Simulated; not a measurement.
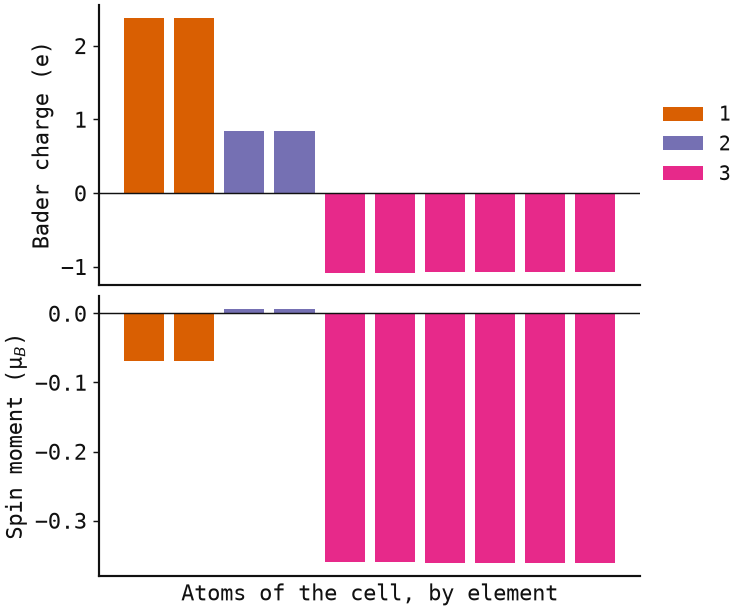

Bader charges of the atoms (positive: electrons lost), with their spin moments below.

Structure: KCeO₃, space group Pm-3m (No. 221), 10 atoms in the cell.

Method: DFT with PBE, PAW plane waves, Ueff = 5.27 eV on Ce f, spin-polarised, 4×4×5 k mesh, cold smearing of 0.23 eV.

Which number is which element?

1 is Ce; 2 is K; 3 is O. The Bader charges are Ce +2.38 e, K +0.85 e and O −1.08 e.

The run may have settled in a state above the lowest, so this need not be the ground state. The structure was built from a prototype or by substitution, so it need not be a known phase.

Time and hardware: the run behind this (10 atoms in its input) took 72 s on 2 threads (processor not recorded). The program was a development build.
